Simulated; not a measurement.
# Electroresistance of NbB2/AlN/Mg, part 4 of 7

Both polarities of the barrier in NbB2/AlN/Mg, relaxed and compared. The lower electrode is NbB2 AlB2(0001), the upper one Mg hcp(0001); the barrier is AlN zinc blende(111) (whole bilayers). In the first transport cell, after relaxation, the nearest pair of electrode and barrier is B–N at 1.58 Å, along the normal, at the lower face and Mg–Al at 3.15 Å, at a slant, at the upper one. All share a net of side 3.11 Å, which strains the lower electrode by +0.0 %, the upper one by -2.5 % and the barrier by +0.0 %, against typed lattice constants near PBE's. The first steps treat the bulk electrodes alone.

PBE DFT, plane waves, PAW files (the session's first sound run).

So far. Step 4 (Relaxing the interfaces, box 40.7 Å, polarity N face on …): The largest force component on a free atom ends at 0.033 eV/Å. At one or more of this run's solves the program warned of density in the dipole ramp over its bound, where dipole, forces and levels can be off.

**5. Transmission over a wide range of energy, polarity N face on the lower electrode, gap between the electrodes 12.66 Å**

This step: PBE DFT, plane waves, PAW files; ballistic transmission by layer matching between semi-infinite leads.

System of this step: NbB2/AlN/Mg. The cell holds 42 atoms: 16 B, 7 Nb, 4 N, 4 Al and 11 Mg. Cell: a = 3.110 Å, b = 3.110 Å, c = 76.015 Å, α = 90.0°, β = 90.0°, γ = 120.0°. Regions: left electrode, 23 atoms (16 B and 7 Nb); barrier, 8 atoms (4 N and 4 Al); right electrode, 11 atoms (11 Mg). Vacuum lies along c.

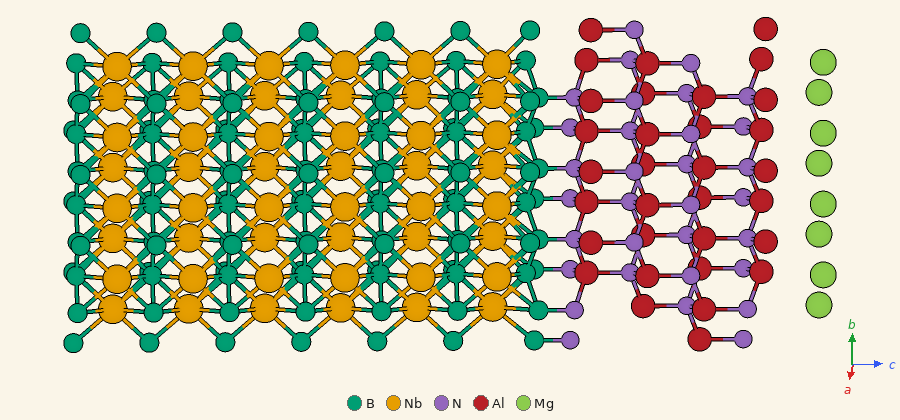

The cell of this step (boron teal, niobium orange, nitrogen purple, aluminium red, magnesium green). Drawn is a stretch of 33 Å of the 62 Å that the atoms span along c, seen along the normal of the bc plane, with neighbouring cells across it. Bonds to atoms that aren't drawn are left out.

The relaxed core is set between ideal electrode layers (this cell holds 8 atomic planes between the electrodes; where that differs from the relaxed slab, whole periods were copied in or cut out without a new relaxation), which the solver continues as semi-infinite leads. A wide energy window on a coarse mesh (12×12) shows where the Fermi level lies against the barrier's bands; the projected density of states shows how far the metals' states reach in.

input.yaml

```yaml
crystal:
  lattice:
    - [3.11, 0.0, 0.0]
    - [-1.555, 2.6933390058, 0.0]
    - [0.0, 0.0, 76.0149701632]
  atoms:
    - { symbol: B, position: [0.33333333, 0.66666667, 0.0920871242] }
    - { symbol: B, position: [0.66666667, 0.33333333, 0.0920871242] }
    - { symbol: Nb, position: [0.0, 0.0, 0.1139894795] }
    - { symbol: B, position: [0.33333333, 0.66666667, 0.1358918349] }
    - { symbol: B, position: [0.66666667, 0.33333333, 0.1358918349] }
    - { symbol: Nb, position: [0.0, 0.0, 0.1577941902] }
    - { symbol: B, position: [0.33333333, 0.66666667, 0.1796965455] }
    - { symbol: B, position: [0.66666667, 0.33333333, 0.1796965455] }
    - { symbol: Nb, position: [0.0, 0.0, 0.2015989008] }
    - { symbol: B, position: [0.33333333, 0.66666667, 0.2235012561] }
    - { symbol: B, position: [0.66666667, 0.33333333, 0.2235012561] }
    - { symbol: Nb, position: [0.0, 0.0, 0.2454036114] }
    - { symbol: B, position: [0.33333333, 0.66666667, 0.2673059667] }
    - { symbol: B, position: [0.66666667, 0.33333333, 0.2673059667] }
    - { symbol: Nb, position: [0.0, 0.0, 0.2892083221] }
    - { symbol: B, position: [0.33333333, 0.66666667, 0.3111106774] }
    - { symbol: B, position: [0.66666667, 0.33333333, 0.3111106774] }
    - { symbol: Nb, position: [0.0, 0.0, 0.3330130327] }
    - { symbol: B, position: [0.33333333, 0.66666667, 0.354915388] }
    - { symbol: B, position: [0.66666667, 0.33333333, 0.354915388] }
    - { symbol: Nb, position: [0.0, 0.0, 0.3768177433] }
    - { symbol: B, position: [0.33333333, 0.66666667, 0.401603924] }
    - { symbol: B, position: [0.66666667, 0.33333333, 0.395124563] }
    - { symbol: "N", position: [0.33333333, 0.66666667, 0.4224029751] }
    - { symbol: Al, position: [0.66666667, 0.33333333, 0.430131218] }
    - { symbol: "N", position: [0.66666667, 0.33333333, 0.455265856] }
    - { symbol: Al, position: [0.0, 0.0, 0.4635816001] }
    - { symbol: "N", position: [0.0, 0.0, 0.4887202635] }
    - { symbol: Al, position: [0.33333333, 0.66666667, 0.4970102672] }
    - { symbol: "N", position: [0.33333333, 0.66666667, 0.5221739405] }
    - { symbol: Al, position: [0.66666667, 0.33333333, 0.5309175622] }
    - { symbol: Mg, position: [0.0, 0.0, 0.5649640363] }
    - { symbol: Mg, position: [0.33333333, 0.66666667, 0.5992113899] }
    - { symbol: Mg, position: [0.0, 0.0, 0.633511555] }
    - { symbol: Mg, position: [0.33333333, 0.66666667, 0.6678117201] }
    - { symbol: Mg, position: [0.0, 0.0, 0.7021118852] }
    - { symbol: Mg, position: [0.33333333, 0.66666667, 0.7364120503] }
    - { symbol: Mg, position: [0.0, 0.0, 0.7707122154] }
    - { symbol: Mg, position: [0.33333333, 0.66666667, 0.8050123805] }
    - { symbol: Mg, position: [0.0, 0.0, 0.8393125456] }
    - { symbol: Mg, position: [0.33333333, 0.66666667, 0.8736127107] }
    - { symbol: Mg, position: [0.0, 0.0, 0.9079128758] }
kpoints:
  mp_grid: { grid: [12, 12, 1] }
scf:
  occupations: { method: fermi_dirac, width: 0.1 }
  max_iter: 150
hamiltonian:
  xc: pbe
output:
  transmission:
    kmesh: [12, 12]
    e_range: [-2, 3]
    de: 0.1
    leads: [[9, 12], [36, 38]]
  dos: { projected: true, e_range: [-6, 5], de: 0.05 }
  write_potential: true
  write_density: true
  volumetric_format: npy
  elf: true
```

On the command line:

```
$ dft run input.yaml --threads 4 --pin off --max-ram 12288MiB --backend cpu --events-out ev --progress --plain --runs-dir out
```

Numbers of over 12 decimals in the logs are rounded to 6 here.

Log:

```text
[...]
Crystal: 42 atoms, lattice volume = 636.723 Å³
Basis set: ecut = 420 eV, 12375 PW (Γ)
Bands: 183, of which v1, the nominal top of the filled ones, is band 141 counted from 1 (140 counted from 0)
Symmetry: 6 space group operations
[...]
k-points: 19 of 144 (time reversal used)
[...]
SCF iter   1: F=—  HF=-59232.896526 eV  |F-HF|=—  |Δ(HF+E_count)|=         —  Δρ=1.19e-2  dr2=6.94e2  ethr=1.77e-3  ⟨swp⟩=15.8  Hψ=24778  notcnv=0  defer=84
[...]
SCF iter  10: F=-59231.560789 eV  HF=-59231.560789 eV  |F-HF|=3.14e-8  |Δ(HF+E_count)|=   7.20e-9  Δρ=1.63e-6  dr2=4.00e-8  ethr=3.56e-11  ⟨swp⟩=20.1  Hψ=15623  notcnv=0
SCF 1 converged in 10 iterations: F = -59231.560789 eV  dr2 = 4.00e-8
[...]
transmission: 126 of 1254 steps passed
transmission: 252 of 1254 steps passed
[...]
transmission: 1254 of 1254 steps passed
WARN: The output density's exchange-correlation potential varies sharply where the density is thin. Do not read a vacuum level from v_tot or v_xc, or from such a field of the output density. On a cell that repeats whose density bears no net charge and no dipole along the vacuum's axis use v_es (v_loc + v_h of the components); under efield.dipole_correction with no amplitude use v_es + v_field, which holds any externa [...]
SCF converged after 10 iterations
Free energy (F): -59231.560789 eV
[...]
Internal energy: -59231.143925 eV  (E = F + TS)
E sigma→0 (E₀):  -59231.352357 eV
Entropy (-TS):   -0.416864 eV (-9.925 meV/atom)
Fermi energy:    8.496584 eV
[...]
--- Band table (eV; the first three rows and the last of 19) ---
  k-point 0: bands = [... 137 lower, 7.2925, 7.3842, 7.5339, 7.5339, 7.8129, 8.0080, 8.0080, 8.0139, ... 38 higher]
  k-point 1: bands = [... 137 lower, 7.4054, 7.4642, 7.8478, 7.9140, 7.9523, 8.1561, 8.1932, 8.4095, ... 38 higher]
  k-point 2: bands = [... 137 lower, 7.7570, 7.8837, 7.9099, 8.0619, 8.3098, 8.3413, 8.4573, 8.5598, ... 38 higher]
  k-point 18: bands = [... 137 lower, 8.5293, 8.6072, 8.6845, 8.6929, 8.7052, 8.8040, 8.9113, 8.9887, ... 38 higher]
--- Transmission ---
  basis      : 73 plane waves across, 66 finite elements along
  points     : 19, standing for a mesh of 12 x 12
  energies   : 51 from -2.000000 to 3.000000 eV about the Fermi level, 0.100000 eV apart; the leads are filled to 0.000000 eV, and channels, transmission and decay are at 0.000000 eV
  crystal 0  : B2Nb1, at the sites [9, 12], period 3.3298 Å, over 23.31 Å; its Hamiltonian steps by up to 31.5 meV: too much for a lead, lay more layers or, if its atoms are ordered, name the step of that order
    offset         : up to 0.0000 Å between an atom of the period and one for which it stands
    channels       : 1.326389e0 a spin
    conductance    : none, the energies end too early or step too widely for 300 K: set another output.transmission.e_range or a lower de, or, where they end at an eighth of basis.ecutwfc, a higher one
    slowest decay  : 0.0129 /Å at (0.2500, 0.0000)
  crystal 1  : Mg2, at the sites [36, 38], period 5.2147 Å, over 28.68 Å; its Hamiltonian steps by up to 13.2 meV
[...]
channels       : 8.402778e-1 a spin
[...]
slowest decay  : 0.0197 /Å at (0.1667, 0.1667)
  junction   : crystal 0 to crystal 1, 18.91 to 51.37 Å
    transmission   : 1.690512e-3 a spin
[...]
```

It took 2.1 min on 4 threads of Intel Xeon Platinum 8223CL at 3.00GHz (Skylake/Cascade Lake), shared host; peak memory 4 GiB.

This run has no spin polarisation although its electron count is odd.

Numbers from this step:

| Quantity | Value |
| --- | --- |
| free energy | -59231.5608 eV |
| Fermi energy | 8.497 eV |
| level to which the leads are filled | 0 eV from the Fermi level |
| transmission at the Fermi level (a spin, zone mean) | 0.001691 |
| channels of the lower lead | 1.326 |
| channels of the upper lead | 0.8403 |
| potential step in the lower lead | 31.5 meV |
| potential step in the upper lead | 13.2 meV |

One spin. The transmission, zone mean by energy, zero at the Fermi level:

```
energy (eV)  transmission, zone mean
    -2.0000                   9.9e-4
    -1.8000                   8.1e-4
    -1.5000                   1.5e-4
    -1.3000                   3.1e-4
    -1.0000                   4.9e-4
    -0.8000                   5.0e-4
    -0.5000                   6.4e-4
    -0.3000                  0.00133
     0.0000                  0.00169
     0.2000                   6.0e-4
     0.5000                   5.6e-4
     0.7000                   6.2e-4
     1.0000                  0.00106
     1.2000                  0.00157
     1.5000                  0.00413
     1.7000                   0.0118
     2.0000                   0.0109
     2.2000                   0.0135
     2.5000                   0.0656
     2.7000                   0.0735
     3.0000                    0.166
```

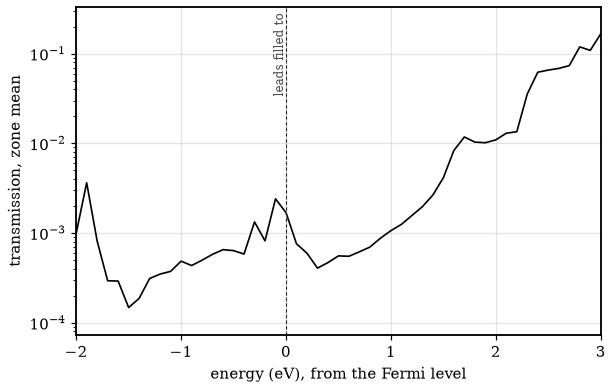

Transmission, zone mean against energy.

One spin. The open channels, zone mean by energy, zero at the Fermi level:

```
energy (eV)  lower lead  upper lead
     -2.000       0.229       0.840
     -1.500       0.312       0.965
     -1.000       0.785        1.05
     -0.500        1.08       0.812
      0.000        1.33       0.840
      0.500        1.92       0.938
      1.000        1.95        1.35
      1.500        1.95        1.23
      2.000        1.68        1.30
      2.500        1.98        1.38
      3.000        1.77        1.47
```

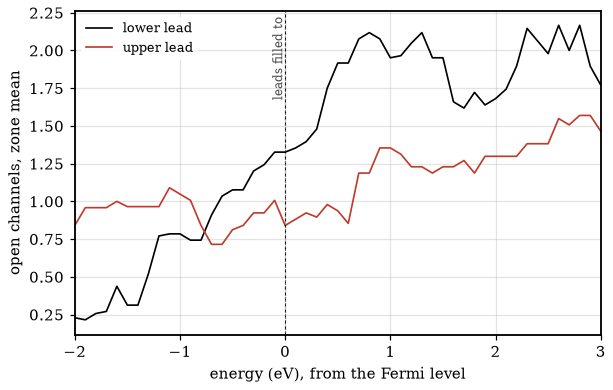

Open channels, zone mean, plotted against energy.

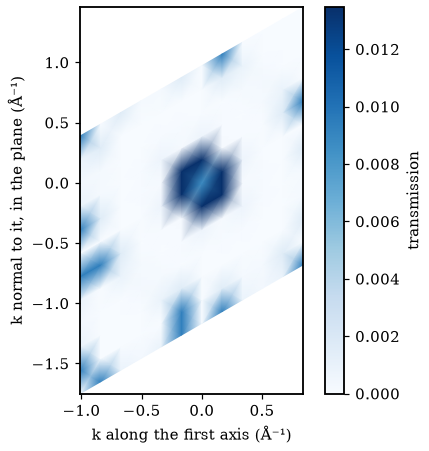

Transmission over k1 and k2. At 0.0000 eV from the Fermi level.

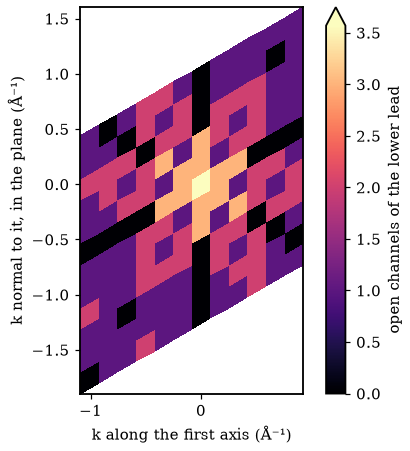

Open channels of the lower lead over k1 and k2. At 0.0000 eV from the Fermi level.

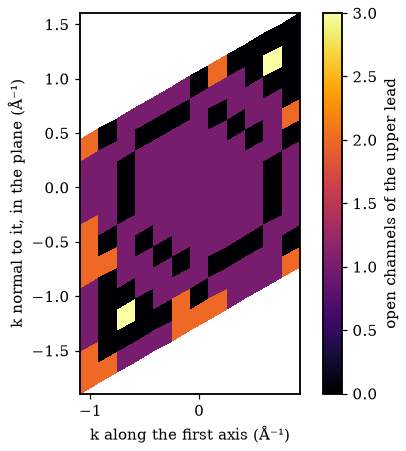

Open channels of the upper lead over k1 and k2. At 0.0000 eV from the Fermi level.

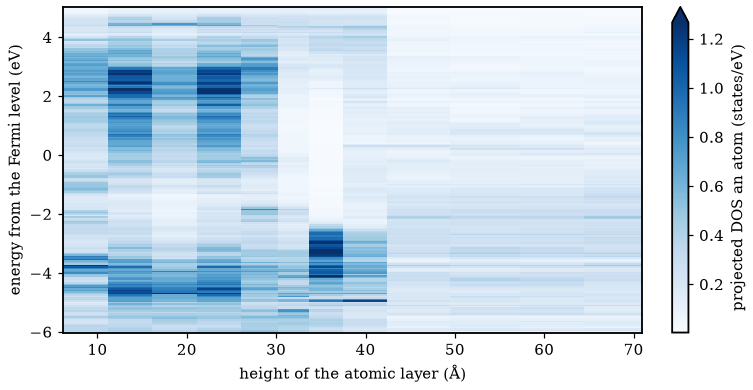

Projected DOS an atom over height of the atomic layer and energy from the Fermi level. Layers: B2 Nb B2 Nb B2 Nb B2 Nb B2 Nb B2 Nb B2 Nb B B N Al N Al N Al N Al Mg Mg Mg Mg Mg Mg Mg Mg Mg Mg Mg; projections on atoms miss part of the total, and the computed bands can run out at the top of the range; a column is the mean of 3 neighbouring layers, the last of those left over.

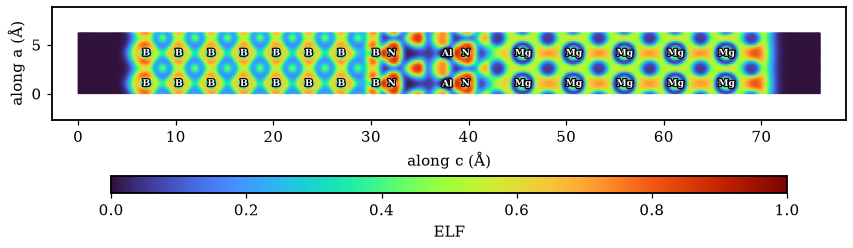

ELF in the ca plane at fractional y = 0.667, with atoms of B and N and Al and Mg within 0.2 Å of it. It is the smooth field of the valence electrons, not physical close to the nuclei.

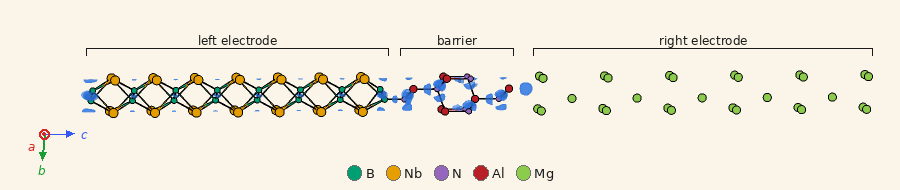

Surface of ELF = 0.83.

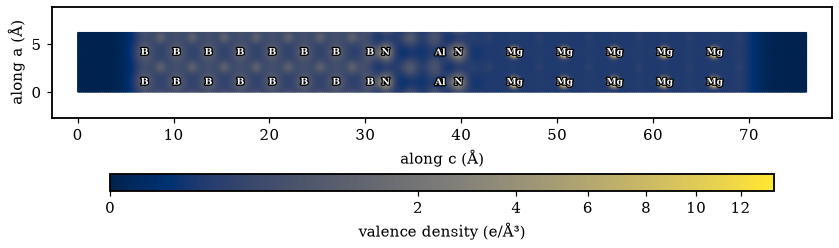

Valence density in the ca plane at fractional y = 0.667, with atoms of B and N and Al and Mg within 0.2 Å of it. It is the smooth field of the valence electrons, not physical close to the nuclei. The colour scale is stretched toward low values.

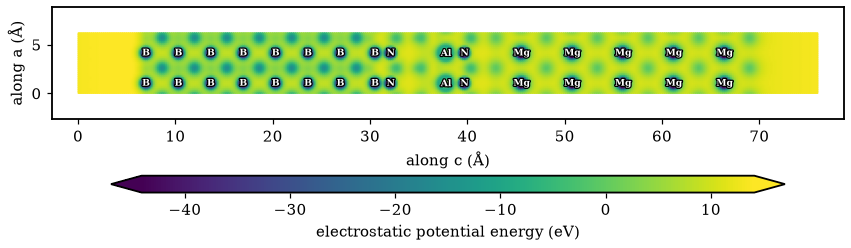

Electrostatic potential energy in the ca plane at fractional y = 0.667, with atoms of B and N and Al and Mg within 0.2 Å of it. With pseudopotentials it is smooth inside the atoms' cores, unlike the true potential.

At the Fermi level the transmission is 0.0017, as a zone mean for one spin on this coarse mesh. At the Fermi level the layers of this cell's barrier hold from 0.0069 to 0.25 states an eV and atom. In the worse lead the potential repeats within 32 meV, which the program flags as too much for a lead, so G carries that doubt.

**6. Conductance on a fine mesh, polarity N face on the lower electrode, gap between the electrodes 12.66 Å**

The conductance needs T(E) within ten thermal energies of the Fermi level, on steps under 1.5 kT, and a finer mesh (30×30), since the current can rest on few wavevectors.

input.yaml, as its differences from that of step 5:

```diff
@@ -57,10 +57,5 @@
   transmission:
-    kmesh: [12, 12]
-    e_range: [-2, 3]
-    de: 0.1
+    kmesh: [30, 30]
+    e_range: [-0.26, 0.27]
+    de: 0.0375
     leads: [[9, 12], [36, 38]]
-  dos: { projected: true, e_range: [-6, 5], de: 0.05 }
-  write_potential: true
-  write_density: true
-  volumetric_format: npy
-  elf: true
```

Log:

```text
[...]
Crystal: 42 atoms, lattice volume = 636.723 Å³
Basis set: ecut = 420 eV, 12375 PW (Γ)
Bands: 183, of which v1, the nominal top of the filled ones, is band 141 counted from 1 (140 counted from 0)
Symmetry: 6 space group operations
[...]
k-points: 19 of 144 (time reversal used)
[...]
SCF iter   1: F=—  HF=-59232.896526 eV  |F-HF|=—  |Δ(HF+E_count)|=         —  Δρ=1.19e-2  dr2=6.94e2  ethr=1.77e-3  ⟨swp⟩=15.8  Hψ=24778  notcnv=0  defer=84
[...]
SCF iter  10: F=-59231.560789 eV  HF=-59231.560789 eV  |F-HF|=3.14e-8  |Δ(HF+E_count)|=   7.20e-9  Δρ=1.63e-6  dr2=4.00e-8  ethr=3.56e-11  ⟨swp⟩=20.1  Hψ=15623  notcnv=0
SCF 1 converged in 10 iterations: F = -59231.560789 eV  dr2 = 4.00e-8
[...]
transmission: 534 of 5278 steps passed
transmission: 1056 of 5278 steps passed
[...]
transmission: 5278 of 5278 steps passed
SCF converged after 10 iterations
Free energy (F): -59231.560789 eV
[...]
Internal energy: -59231.143925 eV  (E = F + TS)
E sigma→0 (E₀):  -59231.352357 eV
Entropy (-TS):   -0.416864 eV (-9.925 meV/atom)
Fermi energy:    8.496584 eV
[...]
--- Band table (eV; the first three rows and the last of 19) ---
  k-point 0: bands = [... 137 lower, 7.2925, 7.3842, 7.5339, 7.5339, 7.8129, 8.0080, 8.0080, 8.0139, ... 38 higher]
  k-point 1: bands = [... 137 lower, 7.4054, 7.4642, 7.8478, 7.9140, 7.9523, 8.1561, 8.1932, 8.4095, ... 38 higher]
  k-point 2: bands = [... 137 lower, 7.7570, 7.8837, 7.9099, 8.0619, 8.3098, 8.3413, 8.4573, 8.5598, ... 38 higher]
  k-point 18: bands = [... 137 lower, 8.5293, 8.6072, 8.6845, 8.6929, 8.7052, 8.8040, 8.9113, 8.9887, ... 38 higher]
--- Transmission ---
  basis      : 73 plane waves across, 58 finite elements along
  points     : 91, standing for a mesh of 30 x 30
  filling    : by the input's occupations and mesh, since the crystals that have channels conduct as metals do. If one of these is a semiconductor, that mesh has misplaced its level
[...]
filled         : 17.1 meV under the level at which it is neutral
    channels       : 1.345556e0 a spin
    conductance    : 1.2388e15 S/m² at 300 K; may be off by some 0.0 % by where its bands' edges are placed, 5.6 % from the k-mesh, 0.6 % from the distance to neutral
    slowest decay  : 0.0456 /Å at (0.3333, 0.3333)
[...]
filled         : 19.4 meV under the level at which it is neutral
    channels       : 8.677778e-1 a spin
[...]
slowest decay  : 0.0075 /Å at (0.3667, 0.0667)
  junction   : crystal 0 to crystal 1, 18.91 to 51.37 Å
    transmission   : 9.206658e-4 a spin
    conductance    : 1.1709e12 S/m² at 300 K (1.4553e12 on every other point, 1.1613e12 on every other energy)
    error estimate : 0.8 % from the energy spacing and 0.6 % from band edges of the leads and from resonances (wavevectors taken as independent; lower de), 27.8 % from the k-mesh, 80.7 % from the steps of its leads' Hamiltonians or their offsets (lay more layers), 12.4 % from the distance to neutral
    resistance     : 8.5305e-1 Ω µm² beyond half of each lead's own
```

It took 3.4 min on 4 threads; peak memory 3.4 GiB; 11 min of CPU time.

This step gave:

| Item | Value |
| --- | --- |
| transmission at the Fermi level (a spin, zone mean) | 9.21e-4 |
| channels of the lower lead | 1.346 |
| channels of the upper lead | 0.8678 |
| ballistic conductance of the lower lead | 1.24e15 S/m² |
| ballistic conductance of the upper lead | 7.96e14 S/m² |
| junction conductance | 1.17e12 S/m² |
| error estimates by source, in the log's order | 0.8, 0.6, 27.8, 80.7, 12.4 % |
| resistance-area product beyond the leads | 0.8530 Ω um² |

One spin. The transmission, zone mean by energy, zero at the Fermi level:

```
energy (eV)  transmission, zone mean
     -0.260                   8.2e-4
     -0.223                   9.4e-4
     -0.185                  0.00121
     -0.147                  0.00155
     -0.110                  0.00555
     -0.072                  0.00238
     -0.035                  0.00132
      0.003                   9.2e-4
      0.040                   7.5e-4
      0.077                  0.00108
      0.115                   9.8e-4
      0.152                   6.4e-4
      0.190                   5.8e-4
      0.228                   8.2e-4
      0.265                   5.4e-4
```

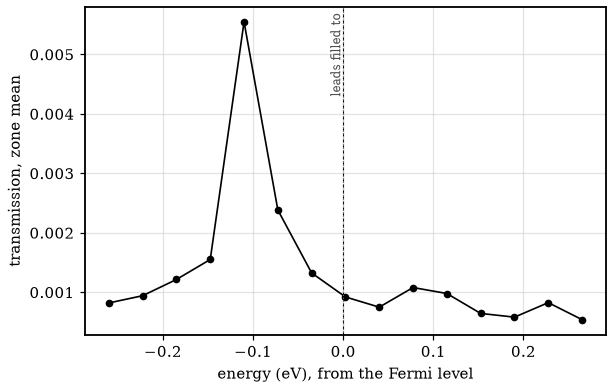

Transmission, zone mean against energy.

One spin. Open channels, zone mean against energy, zero at the Fermi level:

```
energy (eV)  lower lead  upper lead
     -0.260        1.15       0.821
     -0.223        1.15       0.794
     -0.185        1.19       0.854
     -0.147        1.25       0.881
     -0.110        1.32       0.888
     -0.072        1.33       0.861
     -0.035        1.29       0.854
      0.003        1.35       0.868
      0.040        1.34       0.854
      0.077        1.39       0.894
      0.115        1.42       0.914
      0.152        1.46       0.874
      0.190        1.44       0.901
      0.228        1.49       0.941
      0.265        1.56       0.954
```

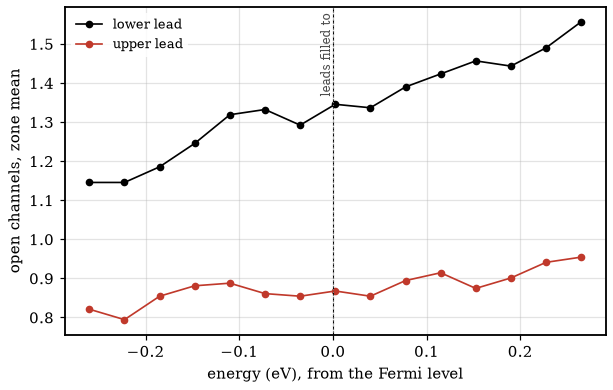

Open channels, zone mean against energy.

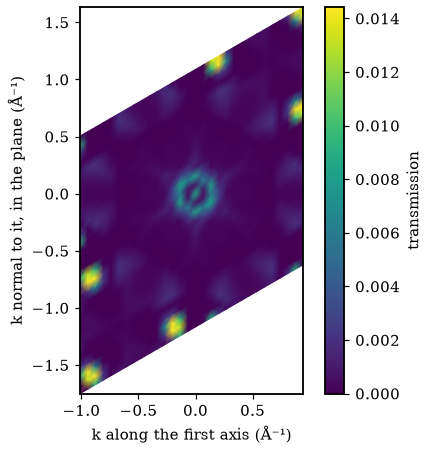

Transmission over k1 and k2. At 0.0025 eV from the Fermi level.

G = 1.2e12 S/m² (1/G = 0.854 Ω µm²). The largest error estimate is 81 %, from the leads' potential steps. In the worse lead the potential repeats within 32 meV, which the program flags as too much for a lead, so G carries that doubt. By hand, Landauer's formula with T at one energy: G = (e²/h) ΣT / A = 3.874e-5 S × 0.00184 / 8.376 Å² = 8.5e11 S/m², with T summed over both spins. The printed value averages T over the Fermi window and is 1.4 times this.

(Continued in part 5 of 7.)

[Logs are printed without paths, hosts, clocks, repeated set-up lines and the standing remarks that a program may print on its own settings, such as how far it seeks lower states.]

[Hosts, paths, dates, database ids (printed as entryN), source tags and the programs' standing remarks are cut or masked in the printed files.]
